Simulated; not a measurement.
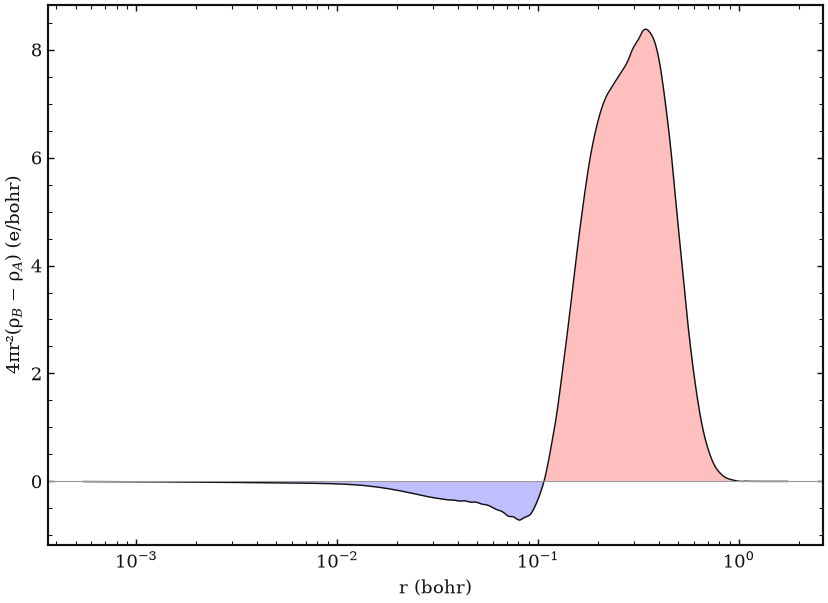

Two charge states of uranium were computed: U³⁸⁺ in [Kr] 4d10 4f8 (high spin); U⁴¹⁺ in [Kr] 4d10 4f5 (high spin). Level of theory: scalar-relativistic Kohn-Sham, PBE, spin-polarised, spherical densities, point nucleus. Computed with the in-house radial solver.

The plot shows the radial density of run B less that of run A; on the logarithmic r axis, areas aren't charges.

**Assign A and B and describe the change of the density.**

A is U⁴¹⁺ in [Kr] 4d10 4f5 (high spin); B is U³⁸⁺ in [Kr] 4d10 4f8 (high spin). B holds 3.0 electrons more than A where the difference is positive (most at r = 0.34 bohr) and hardly less anywhere, a net change of +3. The energy of B less that of A is −5304 eV.

Of two timed runs behind this, the shorter took 0.23 s of wall time and the longer 0.24 s, on one thread (processor not recorded).
